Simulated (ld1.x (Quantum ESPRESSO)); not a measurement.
# Nd: generating and testing a TM potential

Do these settings give a usable potential? It is generated, then checked for transferability, scattering, ghosts and hardness.

Method: ld1.x (Quantum ESPRESSO) 7.5, LDA (PW92), scalar-relativistic.

## Step 1: The design

Typed settings, in words:

```json
{"element": "neodymium (Nd, Z = 60)", "type": "norm-conserving Troullier–Martins (Kleinman–Bylander form)", "frozen core": "[Kr] 4d10", "valence charge": "14", "reference configuration": "4f3 5s2 5p6 5d1 6s2 6p0", "partial waves": "5s (bound): rc 2.30 bohr; 5p (bound): rc 2.35 bohr; 5d (bound): rc 2.40 bohr; 4f (bound): rc 1.55 bohr", "occupied shells without a wave": "6s", "local potential": "the f channel", "core correction": "a·sin(br)/r model core inside 1.45 bohr"}
```

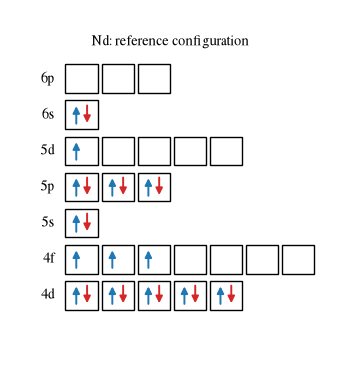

The outer shells as boxes. The arrows follow Hund's rule for the drawing; the calculation itself is spin-unpolarised.

The nodes and maxima of the atom's own shells, from an earlier all-electron run, set the scale for the radii.

All-electron outer shells of the reference configuration (LDA (PW92), scalar-relativistic, ld1.x):

```
shell  level (eV)  outermost node (bohr)  outermost maximum (bohr)
   4p     -232.24                   0.32                      0.59
   4d     -123.04                   0.29                      0.62
   5s      -43.83                   0.72                      1.31
   5p      -24.76                   0.77                      1.46
   4f       -7.13                      –                      0.65
   6s       -4.01                   1.73                      3.55
   5d       -3.06                   0.87                      2.10
   6p       -1.40                   2.07                      4.74
```

## Step 2: Generation

File Nd.in:

```
 &input
   title='Nd', zed=60., rel=1, dft='PW', iswitch=3,
   config='[Xe] 4f3 5d1 6s2 6p0',
   nld=4, rlderiv=2.60, eminld=-5.0, emaxld=5.0, deld=0.02
 /
 &inputp
   pseudotype=2, tm=.true., lloc=3,
   nlcc=.true., rcore=1.45,
   file_pseudopw='Nd.UPF', file_wfcaegen='ae.wfc', file_wfcncgen='nc.wfc', file_beta='beta', file_chi='chi'
 /
4
5S  1  0   2.00   0.00  2.30  2.30  0.0
5P  2  1   6.00   0.00  2.35  2.35  0.0
5D  3  2   1.00   0.00  2.40  2.40  0.0
4F  4  3   3.00   0.00  1.55  1.55  0.0
 &test
   configts(1)='4f3 5s2 5p6 5d1 6s2 6p0'
 /
```

The run is started by

```bash
ld1.x < Nd.in > Nd.out
```

Output in Nd.out (without the banner and most projector matrices):

```text
     Program LD1 v.7.5
     --------------------------- All-electron run ----------------------------

     Nd
     scalar relativistic calculation

     atomic number is 60.00
     dft =PW   lsd =0 sic =0 latt =0  beta=0.20 tr2=1.0E-14
     Exchange-correlation= PW
                           (   1   4   0   0   0   0   0)
     mesh =1257 r(mesh) = 100.04854 a.u. xmin = -7.00 dx = 0.01250
     1 Ry =  13.60569312 eV, c = 137.03599908

     n l     nl                  e(Ry)          e(Ha)          e(eV)
     1 0     1S 1( 2.00)     -3187.3737     -1593.6868    -43366.4278
     2 0     2S 1( 2.00)      -516.0235      -258.0118     -7020.8580
     2 1     2P 1( 6.00)      -461.5545      -230.7773     -6279.7695
     3 0     3S 1( 2.00)      -112.3572       -56.1786     -1528.6971
     3 1     3P 1( 6.00)       -95.1790       -47.5895     -1294.9765
     4 0     4S 1( 2.00)       -22.7110       -11.3555      -308.9992
     4 1     4P 1( 6.00)       -17.0691        -8.5346      -232.2375
     3 2     3D 1(10.00)       -71.2850       -35.6425      -969.8817
     5 0     5S 1( 2.00)        -3.2217        -1.6109       -43.8337
     5 1     5P 1( 6.00)        -1.8196        -0.9098       -24.7572
     4 2     4D 1(10.00)        -9.0435        -4.5217      -123.0425
     4 3     4F 1( 3.00)        -0.5237        -0.2618        -7.1249
     5 2     5D 1( 1.00)        -0.2249        -0.1124        -3.0596
     6 0     6S 1( 2.00)        -0.2947        -0.1473        -4.0091
     6 1     6P 1( 0.00)        -0.1031        -0.0516        -1.4030

     final scf error:  8.8E-15 reached in  34 iterations

     Etot =  -19234.054740 Ry,   -9617.027370 Ha, -261692.646307 eV

     Ekin =   20467.455295 Ry,   10233.727648 Ha,  278473.915753 eV
     Encl =  -46703.443646 Ry,  -23351.721823 Ha, -635432.722032 eV
     Eh   =    7431.700253 Ry,    3715.850127 Ha,  101113.433025 eV
     Exc  =    -429.766643 Ry,    -214.883321 Ha,   -5847.273053 eV

     normalization and overlap integrals

     s(1S/1S) =  1.000000  <r> =   0.0236  <r2> =    0.0008  r(max) =   0.0151
     s(2S/2S) =  1.000000  <r> =   0.1010  <r2> =    0.0120  r(max) =   0.0857
     s(2P/2P) =  1.000000  <r> =   0.0888  <r2> =    0.0096  r(max) =   0.0693
     s(3S/3S) =  1.000000  <r> =   0.2667  <r2> =    0.0812  r(max) =   0.2449
     s(3P/3P) =  1.000000  <r> =   0.2648  <r2> =    0.0812  r(max) =   0.2389
     s(4S/4S) =  1.000000  <r> =   0.6067  <r2> =    0.4154  r(max) =   0.5659
     s(4P/4P) =  1.000000  <r> =   0.6420  <r2> =    0.4687  r(max) =   0.5875
     s(3D/3D) =  1.000000  <r> =   0.2419  <r2> =    0.0689  r(max) =   0.1956
     s(5S/5S) =  1.000000  <r> =   1.4461  <r2> =    2.3517  r(max) =   1.3076
     s(5P/5P) =  1.000000  <r> =   1.6845  <r2> =    3.2223  r(max) =   1.4632
     s(4D/4D) =  1.000000  <r> =   0.7036  <r2> =    0.5743  r(max) =   0.6176
     s(4F/4F) =  1.000000  <r> =   0.9984  <r2> =    1.3166  r(max) =   0.6493
     s(5D/5D) =  1.000000  <r> =   2.8810  <r2> =   10.0969  r(max) =   2.1026
     s(6S/6S) =  1.000000  <r> =   4.1717  <r2> =   19.7348  r(max) =   3.5543
     s(6P/6P) =  1.000000  <r> =   5.7189  <r2> =   37.4933  r(max) =   4.7382

     ------------------------ End of All-electron run ------------------------

     --------------------- Generating NC pseudopotential ---------------------

      Generating local pot.: lloc=3, matching radius rcloc =   1.5500

      Computing core charge for nlcc:

       r > 1.46 : true rho core
       r < 1.46 : rho core = a sin(br)/r    a=   1.86  b=   1.93

      Integrated core pseudo-charge :   3.54

      Wfc   5S  rcut= 2.295  Using Troullier-Martins method

      Wfc   5P  rcut= 2.353  Using Troullier-Martins method

      Wfc   5D  rcut= 2.412  Using Troullier-Martins method

     ------------------- End of pseudopotential generation -------------------

     [... the all-electron block is printed once more ...]


     Computing logarithmic derivative in   2.58422
     Computing logarithmic derivative in   2.58422
     Computing the partial wave expansion
     R is outside the sphere for l=    0 j= 0.00
     R is outside the sphere for l=    1 j= 0.00
     R is outside the sphere for l=    2 j= 0.00
       no projector for channel:   3

     ---------------------- Testing the pseudopotential ----------------------

     Nd
     scalar relativistic calculation

     atomic number is 60.00   valence charge is 14.00
     dft =PW   lsd =0 sic =0 latt =0  beta=0.20 tr2=1.0E-14
     mesh =1257 r(mesh) = 100.04854 xmin = -7.00 dx = 0.01250

     n l     nl             e AE (Ry)        e PS (Ry)    De AE-PS (Ry)
     4 3     4F   1( 3.00)       -0.52367       -0.52367       -0.00000
     1 0     5S   1( 2.00)       -3.22172       -3.22171       -0.00000
     2 1     5P   1( 6.00)       -1.81962       -1.81962        0.00000
     3 2     5D   1( 1.00)       -0.22488       -0.22488       -0.00000
     2 0     6S   1( 2.00)       -0.29467       -0.31285        0.01818  !
     3 1     6P   1( 0.00)       -0.10312       -0.10433        0.00121

     eps = 2.2E-15  iter = 24

     Etot =  -19234.054740 Ry,   -9617.027370 Ha, -261692.646307 eV
     Etotps =  -116.888738 Ry,     -58.444369 Ha,   -1590.352298 eV

     Ekin =      81.463797 Ry,      40.731899 Ha,    1108.371424 eV
     Encl =    -311.356556 Ry,    -155.678278 Ha,   -4236.221750 eV
     Ehrt =      98.511782 Ry,      49.255891 Ha,    1340.321069 eV
     Ecxc =     -16.896647 Ry,      -8.448323 Ha,    -229.890592 eV
     (Ecc =      -1.831842 Ry,      -0.915921 Ha,     -24.923486 eV)
     Epseu=      31.388886 Ry,      15.694443 Ha,     427.067551 eV

     ---------------------- End of pseudopotential test ----------------------
```

Run time: 4 s. Hardware: 1 thread, shared host. This counts the later configuration tests of the new file too.

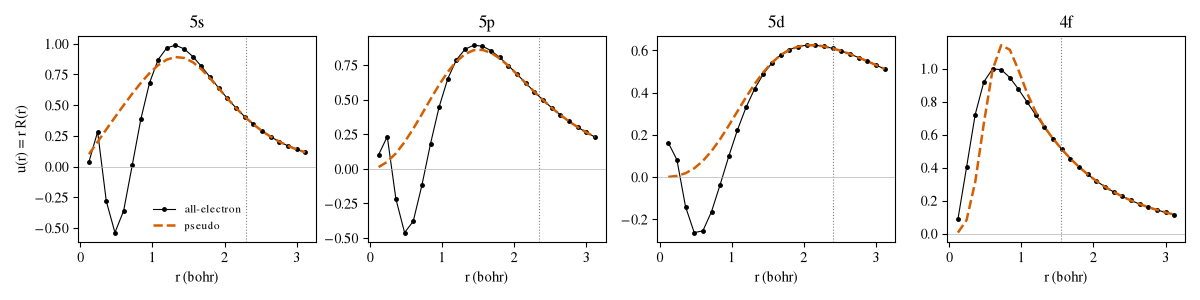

Bound waves of the atom and their pseudo partners (5s, 5p, 5d, 4f), with the matching radii dotted. The curves join 26 sampled radii, too few to resolve the innermost nodes.

(Continued in part 2 of 2.)
